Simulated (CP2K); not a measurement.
# AlSiNH6O (SMILES O[SiH2][NH][AlH2]): PBE/DZVP-MOLOPT-SR-GTH (core potential)

What is the energy change on altering one bond length of AlSiNH6O at PBE/DZVP-MOLOPT-SR-GTH (core potential)? 

Program for the calculation: CP2K 2026.2.

1 further run of the same task is left out (set aside as unsound or not needed).

**1. The system as given**

The species is AlSiNH6O (10 atoms), meant as a singlet with charge 0. SMILES: `O[SiH2][NH][AlH2]`. The shape is that of a PBE0-D4/def2-TZVP optimisation. This is one conformer, not always the lowest.

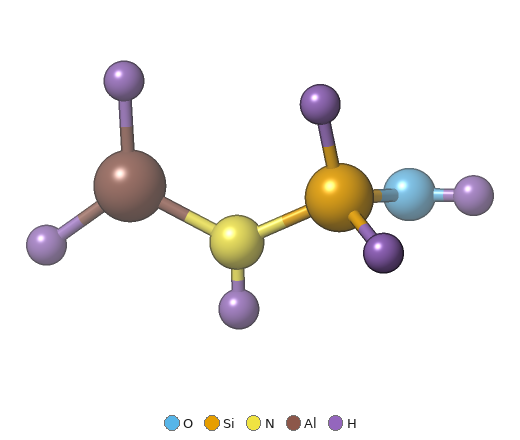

Viewed from a chosen angle; oxygen blue, silicon amber, nitrogen yellow, aluminium brown, hydrogen purple.

**2. A single-point energy at PBE/DZVP-MOLOPT-SR-GTH (core potential)**

The input, calc.inp:

```
&GLOBAL
  PROJECT_NAME calc
  RUN_TYPE ENERGY
  PRINT_LEVEL MEDIUM
&END GLOBAL

&FORCE_EVAL
  METHOD QUICKSTEP
  &DFT
    BASIS_SET_FILE_NAME BASIS_MOLOPT
    POTENTIAL_FILE_NAME GTH_POTENTIALS
    # Quickstep
    &QS
      METHOD GPW
      EPS_DEFAULT 1.0E-10
    &END QS
    # real-space grids
    &MGRID
      CUTOFF 400
      REL_CUTOFF 50
      NGRIDS 4
    &END MGRID
    # cluster boundary conditions
    &POISSON
      PERIODIC NONE
      POISSON_SOLVER MULTIPOLE
    &END POISSON
    &SCF
      SCF_GUESS ATOMIC
      EPS_SCF 1.0E-06
      MAX_SCF 150
      ADDED_MOS 3
      &DIAGONALIZATION
        ALGORITHM STANDARD
      &END DIAGONALIZATION
      &MIXING
        METHOD BROYDEN_MIXING
        ALPHA 0.3
        NBUFFER 8
      &END MIXING
    &END SCF
    # functional
    &XC
      &XC_FUNCTIONAL PBE
      &END XC_FUNCTIONAL
    &END XC
    # extra output
    &PRINT
      &MOMENTS
        PERIODIC F
        REFERENCE COM
        MAX_MOMENT 1
      &END MOMENTS
      &MO ON
        ENERGIES T
        OCCUPATION_NUMBERS T
        NDIGITS 6
        &EACH
          QS_SCF 0
        &END EACH
        ADD_LAST NUMERIC
      &END MO
      &HIRSHFELD OFF
      &END HIRSHFELD
    &END PRINT
  &END DFT
  # structure
  &SUBSYS
    &CELL
      ABC 11.8 9.7 11.7
      PERIODIC NONE
    &END CELL
    &COORD
      UNIT bohr
      O     -3.4343883    -1.3110920    -1.9964957
      Si    -1.0896161     0.7065686    -1.6092908
      N      1.3101471    -0.7224423     0.0181414
      Al     2.3305992    -0.1791460     3.1866452
      H     -4.5349648    -1.0353809    -3.4073652
      H     -1.8901041     2.9173592    -0.0746442
      H     -0.2698529     1.5709293    -4.1634446
      H      2.1909485    -2.1312331    -0.9316350
      H      0.9607368     1.9475517     4.7719364
      H      4.5833417    -1.8598685     4.2116326
    &END COORD
    &TOPOLOGY
      &CENTER_COORDINATES
      &END CENTER_COORDINATES
    &END TOPOLOGY
    &KIND O
      BASIS_SET DZVP-MOLOPT-SR-GTH-q6
      POTENTIAL GTH-PBE-q6
    &END KIND
    &KIND Si
      BASIS_SET DZVP-MOLOPT-SR-GTH-q4
      POTENTIAL GTH-PBE-q4
    &END KIND
    &KIND N
      BASIS_SET DZVP-MOLOPT-SR-GTH-q5
      POTENTIAL GTH-PBE-q5
    &END KIND
    &KIND Al
      BASIS_SET DZVP-MOLOPT-SR-GTH-q3
      POTENTIAL GTH-PBE-q3
    &END KIND
    &KIND H
      BASIS_SET DZVP-MOLOPT-SR-GTH-q1
      POTENTIAL GTH-PBE-q1
    &END KIND
  &END SUBSYS
&END FORCE_EVAL
```

Command:

```console
OMP_NUM_THREADS=1 cp2k.psmp -i calc.inp > calc.out 2>&1
```

What it wrote:

```text
CP2K| version string:                                       CP2K version 2026.2
[...]
 GLOBAL| Method name                                                        CP2K
[...]
 GLOBAL| Run type                                                         ENERGY
[...]
 DFT| Spin restricted Kohn-Sham (RKS) calculation                            RKS
 DFT| Multiplicity                                                             1
[...]
 DFT| Charge                                                                   0
[...]
 FUNCTIONAL| PBE:
 QS| Method:                                                                 GPW
[...]
 QS| Density cutoff [a.u.]:                                                200.0
[...]
 QS| Relative density cutoff [a.u.]:                                        25.0
[...]
                             - Atoms:                                         10
[...]
                             - Spherical basis functions:                     82
[...]
 Number of electrons:                                                         24
[...]
     1 NoMix/Diag. 0.30E+00    1.7     1.21791873       -34.7089982713 -3.47E+01
[...]
    19 Broy./Diag. 0.30E+00    2.1     0.00000037       -35.5493479916 -1.16E-06
  *** SCF run converged in    19 steps ***
[...]
  Overlap energy of the core charge distribution:               0.00000015469228
  Self energy of the core charge distribution:                -90.73955793557920
  Core Hamiltonian energy:                                     25.79948663836517
  Hartree energy:                                              39.61366664154853
  Exchange-correlation energy:                                -10.22294349058157
  Total energy:                                               -35.54934799155480
[...]
                     Mulliken Population Analysis
 #  Atom  Element  Kind  Atomic population                           Net charge
       1     O        1          6.392669                             -0.392669
       2     Si       2          3.783161                              0.216839
       3     N        3          5.389964                             -0.389964
       4     Al       4          2.938834                              0.061166
       5     H        5          0.854700                              0.145300
       6     H        5          0.949574                              0.050426
       7     H        5          0.949026                              0.050974
       8     H        5          0.886737                              0.113263
       9     H        5          0.927005                              0.072995
      10     H        5          0.928330                              0.071670
 # Total charge                             24.000000                  0.000000
[...]
  Dipole moment [Debye]
    X=  0.1748483E+00 Y= -0.4448916E-01 Z= -0.1098080E+01  Total=      1.1128029
 ENERGY| Total FORCE_EVAL ( QS ) energy [hartree]            -35.549347991554797
[...]
```

It took 42 s on 1 thread of Arm Neoverse V1, shared host; peak memory 1.8 GiB.

**3. The distorted shape**

The input, gas.inp:

```
&FORCE_EVAL
    METHOD Quickstep
    &DFT
        BASIS_SET_FILE_NAME BASIS_MOLOPT
        POTENTIAL_FILE_NAME GTH_POTENTIALS
        CHARGE 0
        MULTIPLICITY 1
        &QS
            METHOD GPW
            EPS_DEFAULT 1.0E-10
        &END QS
        &MGRID
            CUTOFF 400
            REL_CUTOFF 50
            NGRIDS 4
        &END MGRID
        &POISSON
            PERIODIC NONE
            POISSON_SOLVER MULTIPOLE
        &END POISSON
        &SCF
            SCF_GUESS ATOMIC
            EPS_SCF 1.0E-06
            MAX_SCF 150
            ADDED_MOS 5
            &DIAGONALIZATION
                ALGORITHM STANDARD
            &END DIAGONALIZATION
            &MIXING
                METHOD PULAY_MIXING
                ALPHA 0.2
                NBUFFER 4
            &END MIXING
        &END SCF
        &XC
            &XC_FUNCTIONAL PBE
            &END XC_FUNCTIONAL
        &END XC
        &PRINT
            &MOMENTS
                PERIODIC F
                REFERENCE COM
                MAX_MOMENT 1
            &END MOMENTS
            &MO ON
                ENERGIES T
                OCCUPATION_NUMBERS T
                NDIGITS 6
                &EACH
                    QS_SCF 0
                &END EACH
                ADD_LAST NUMERIC
            &END MO
            &HIRSHFELD OFF
            &END HIRSHFELD
        &END PRINT
    &END DFT
    &SUBSYS
        &CELL
            ABC [angstrom] 11.8 9.9 11.7
            PERIODIC NONE
        &END CELL
        &COORD
            O     -1.957252    -0.470114    -0.905696
            Si    -0.716452     0.597586    -0.700796
            N      0.553448    -0.158614     0.160404
            Al     1.093448     0.128886     1.837104
            H     -2.539652    -0.324214    -1.652296
            H     -1.140052     1.767486     0.111304
            H     -0.282652     1.054986    -2.052396
            H      1.159400    -1.127800    -0.493000
            H      0.368548     1.254286     2.676004
            H      2.285548    -0.760514     2.379504
        &END COORD
        &TOPOLOGY
            &CENTER_COORDINATES
            &END CENTER_COORDINATES
        &END TOPOLOGY
        &KIND O
            BASIS_SET DZVP-MOLOPT-SR-GTH-q6
            POTENTIAL GTH-PBE-q6
        &END KIND
        &KIND Si
            BASIS_SET DZVP-MOLOPT-SR-GTH-q4
            POTENTIAL GTH-PBE-q4
        &END KIND
        &KIND N
            BASIS_SET DZVP-MOLOPT-SR-GTH-q5
            POTENTIAL GTH-PBE-q5
        &END KIND
        &KIND Al
            BASIS_SET DZVP-MOLOPT-SR-GTH-q3
            POTENTIAL GTH-PBE-q3
        &END KIND
        &KIND H
            BASIS_SET DZVP-MOLOPT-SR-GTH-q1
            POTENTIAL GTH-PBE-q1
        &END KIND
    &END SUBSYS
&END FORCE_EVAL

&GLOBAL
    PROJECT_NAME gas
    RUN_TYPE ENERGY
    PRINT_LEVEL MEDIUM
&END GLOBAL
```

Command:

```console
OMP_NUM_THREADS=1 cp2k.psmp -i gas.inp > gas.out 2>&1
```

What it wrote, shortened:

```text
CP2K| version string:                                       CP2K version 2026.2
[...]
 GLOBAL| Method name                                                        CP2K
[...]
 GLOBAL| Run type                                                         ENERGY
[...]
 DFT| Spin restricted Kohn-Sham (RKS) calculation                            RKS
 DFT| Multiplicity                                                             1
[...]
 DFT| Charge                                                                   0
[...]
 FUNCTIONAL| PBE:
 QS| Method:                                                                 GPW
[...]
 QS| Density cutoff [a.u.]:                                                200.0
[...]
 QS| Relative density cutoff [a.u.]:                                        25.0
[...]
                             - Atoms:                                         10
[...]
                             - Spherical basis functions:                     82
[...]
 Number of electrons:                                                         24
[...]
     1 NoMix/Diag. 0.20E+00    1.7     1.21778888       -34.6318296283 -3.46E+01
[...]
    23 Pulay/Diag. 0.20E+00    2.1     0.00000071       -35.5111490529  1.07E-06
  *** SCF run converged in    23 steps ***
[...]
  Overlap energy of the core charge distribution:               0.00000006216340
  Self energy of the core charge distribution:                -90.73955793557920
  Core Hamiltonian energy:                                     25.51912823082814
  Hartree energy:                                              39.83653311120958
  Exchange-correlation energy:                                -10.12725252154224
  Total energy:                                               -35.51114905292032
[...]
                     Mulliken Population Analysis
 #  Atom  Element  Kind  Atomic population                           Net charge
       1     O        1          6.392428                             -0.392428
       2     Si       2          3.771171                              0.228829
       3     N        3          5.541143                             -0.541143
       4     Al       4          2.923581                              0.076419
[...]
  Dipole moment [Debye]
    X=  0.2500740E+00 Y= -0.1786902E+00 Z= -0.1211554E+01  Total=      1.2499318
 ENERGY| Total FORCE_EVAL ( QS ) energy [hartree]            -35.511149052920324
[...]
```

It took 47 s on 1 thread of Arm Neoverse V1, shared host; peak memory 1.4 GiB.

**4. Outcome**

Level: PBE/DZVP-MOLOPT-SR-GTH (core potential).

```
                                                         quantity         value
                                        first shape: total energy  -35.54935 Eh
                                       first shape: dipole moment        1.11 D
                                         first shape: HOMO energy      -6.60 eV
                                         first shape: LUMO energy      -1.53 eV
                                       first shape: HOMO–LUMO gap       5.06 eV
                                    distorted shape: total energy  -35.51115 Eh
                                   distorted shape: dipole moment        1.25 D
                                     distorted shape: HOMO energy      -6.50 eV
                                     distorted shape: LUMO energy      -1.49 eV
                                   distorted shape: HOMO–LUMO gap       5.01 eV
energy change with the N3–H8 bond stretched from 1.013 to 1.317 Å      1.039 eV
```

**Reading.** With the N3–H8 bond stretched from 1.013 to 1.317 Å the energy rises by 1.04 eV (24 kcal/mol). The first shape isn't relaxed at this level, so the change isn't measured from a minimum.
